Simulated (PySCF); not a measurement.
# C8H12BF: NMR shielding calculation

- system: C8H12BF
- method: GIAO KT2/6-31G* NMR shielding, non-relativistic, gas phase (PySCF 2.14.0)

The geometry comes from this level: GFN2-xTB. Figures and captions count atoms from 1; the log counts them from 0 in places.

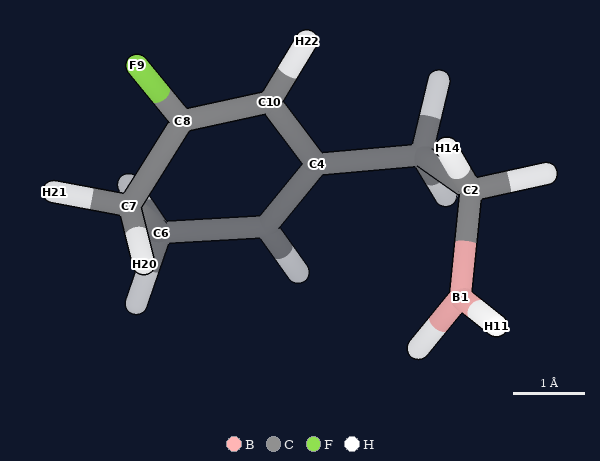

*The structure (stick view, seen at a tilt; atoms are numbered from 1 in the order of the input).*

### Results in brief

- outcome: converged
- total energy: −444.057203 hartree
- HOMO: −4.72 eV
- LUMO: −1.95 eV
- dipole moment: 0.89 D
- isotropic shielding, B: 34.0 ppm
- isotropic shielding, C: 43.8 to 167.8 ppm
- isotropic shielding, F: 259.8 ppm
- isotropic shielding, H: 23.7 to 30.5 ppm
- hardware: 1 CPU thread, shared host
- wall time: 45 s
- peak memory: 0.7 GiB

### The input
```
{"job": {"xc": "KT2", "basis": "6-31G*", "kind": "nmr", "pop": false}, "charge": 0, "multiplicity": 1}
B      2.402893    -0.780423     1.265647
C      2.429245    -0.308037    -0.229033
C      1.288040    -0.798629    -1.136732
C     -0.033326    -0.261434    -0.673991
C     -0.980598    -1.013892    -0.111506
C     -2.299329    -0.437637     0.319881
C     -2.153411     1.016367     0.769067
C     -1.262704     1.747403    -0.183036
F     -1.497430     3.076915    -0.294698
C     -0.265478     1.168246    -0.841072
H      3.246992    -0.410220     1.985998
H      1.573647    -1.499236     1.666359
H      3.383847    -0.610006    -0.673837
H      2.451953     0.786449    -0.254084
H      1.263749    -1.889220    -1.133678
H      1.467951    -0.465174    -2.163367
H     -0.851823    -2.080448    -0.006431
H     -2.993973    -0.494360    -0.527663
H     -2.726107    -1.031698     1.128775
H     -1.704521     1.059665     1.768828
H     -3.125780     1.508787     0.820470
H      0.375753     1.735969    -1.496746
```

The first line tells a small driver script what to run in PySCF; the rest is the geometry in Å.

Command:
```bash
OMP_NUM_THREADS=1 python <driver script> task.json out
```

### What the program printed
```
coarse grid: 18304 points
cycle   1  E = -444.0615024696  dE =  1.080e+00  |g| = 7.859e-01  |ddm| = 4.360e+00
cycle   2  E = -443.8747802261  dE =  1.867e-01  |g| = 1.215e+00  |ddm| = 2.188e+00
cycle   3  E = -444.1926316853  dE = -3.179e-01  |g| = 2.275e-01  |ddm| = 1.469e+00
cycle   4  E = -444.2061193737  dE = -1.349e-02  |g| = 7.961e-02  |ddm| = 3.555e-01
cycle   5  E = -444.2076943978  dE = -1.575e-03  |g| = 3.196e-02  |ddm| = 1.229e-01
cycle   6  E = -444.2079165870  dE = -2.222e-04  |g| = 7.563e-03  |ddm| = 4.243e-02
cycle   7  E = -444.2079297400  dE = -1.315e-05  |g| = 2.084e-03  |ddm| = 1.119e-02
cycle   8  E = -444.2079307073  dE = -9.672e-07  |g| = 7.562e-04  |ddm| = 3.122e-03
final grid: 176944 points
cycle   9  E = -444.0571368377  dE = -1.608e-04  |g| = 1.781e-02  |ddm| = 6.864e-02
cycle  10  E = -444.0569497427  dE =  1.871e-04  |g| = 3.543e-02  |ddm| = 5.468e-02
cycle  11  E = -444.0571990379  dE = -2.493e-04  |g| = 3.639e-03  |ddm| = 3.906e-02
cycle  12  E = -444.0572024132  dE = -3.375e-06  |g| = 9.601e-04  |ddm| = 4.886e-03
cycle  13  E = -444.0572026516  dE = -2.384e-07  |g| = 2.359e-04  |ddm| = 1.249e-03
cycle  14  E = -444.0572026671  dE = -1.558e-08  |g| = 4.261e-05  |ddm| = 3.606e-04
cycle  15  E = -444.0572026675  dE = -3.249e-10  |g| = 2.392e-05  |ddm| = 7.828e-05
```

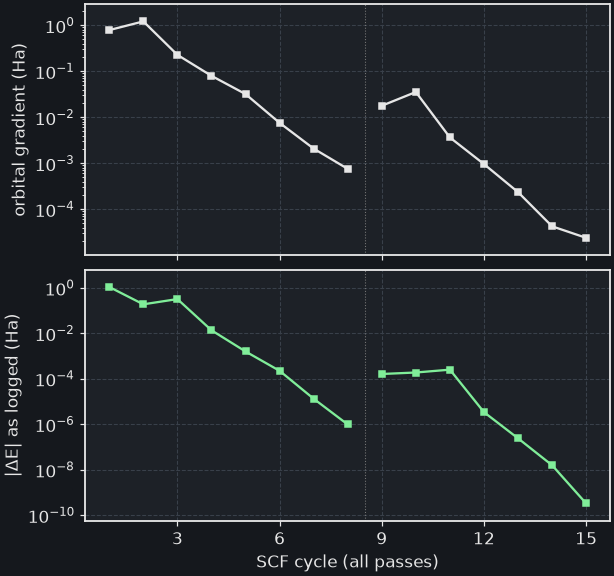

*Convergence of the self-consistent field: orbital gradient and size of the energy change against the SCF cycle. The dotted line marks the change from a coarse to the final integration grid.*

The first 8 cycles use a coarse grid, the final grid takes over at cycle 9, and the field converges after 15 cycles in all.

```
converged SCF energy = -444.0572026675

GIAO shielding tensors (ppm)
atom      isotropic    diamagn.    paramagn.     s11        s22        s33       span
  0 B       34.015     197.370    -163.354    -36.859      0.946    137.959    174.817
  1 C      161.699     244.762     -83.063    131.646    169.907    183.543     51.897
  2 C      157.683     250.923     -93.240    148.956    154.729    169.363     20.406
  3 C       70.203     248.622    -178.419    -19.630     68.151    162.089    181.720
  4 C       91.359     258.924    -167.565     23.528     95.275    155.275    131.748
  5 C      167.625     249.518     -81.893    155.923    168.866    178.086     22.164
  6 C      167.783     252.658     -84.875    158.996    167.394    176.958     17.962
  7 C       43.796     251.077    -207.281    -23.081     67.093     87.376    110.458
  8 F      259.835     469.795    -209.960    175.939    262.476    341.090    165.150
  9 C      102.827     261.014    -158.187     32.523    116.002    159.954    127.431
 10 H       24.137      30.421      -6.284     17.024     26.646     28.741     11.717
 11 H       23.728      31.951      -8.223     14.941     26.556     29.686     14.745
 12 H       30.482      28.109       2.373     25.242     29.499     36.704     11.462
 13 H       30.179      29.820       0.359     24.715     31.564     34.258      9.544
 14 H       29.932      31.904      -1.972     26.303     29.791     33.702      7.399
 15 H       29.982      30.797      -0.815     26.641     28.977     34.327      7.685
 16 H       27.007      33.241      -6.234     24.566     27.384     29.070      4.504
 17 H       29.673      29.780      -0.107     25.180     28.533     35.305     10.125
 18 H       30.178      30.349      -0.171     26.140     29.084     35.309      9.169
 19 H       29.749      31.918      -2.169     26.125     28.449     34.673      8.547
 20 H       30.314      29.203       1.111     26.600     29.385     34.957      8.357
 21 H       27.271      31.872      -4.601     24.926     26.766     30.120      5.194
```

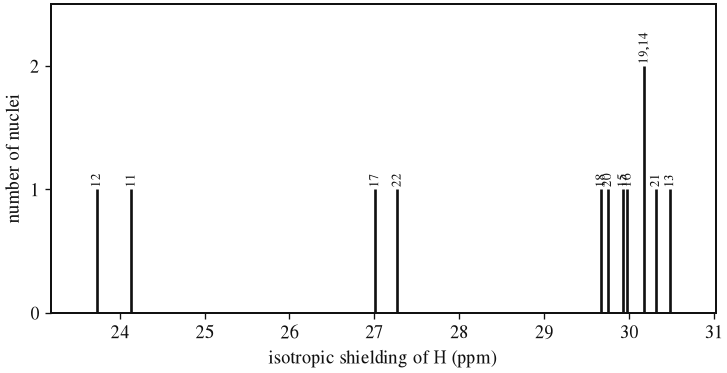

*Isotropic shieldings of the hydrogen nuclei in this fixed geometry, labelled by atom number; shielding grows to the right, so chemical shift grows to the left.*

The least shielded is H12 (23.7 ppm), the most shielded H13 (30.5 ppm).

Hardware: one thread of Arm Neoverse V1. The machine was shared with other jobs.
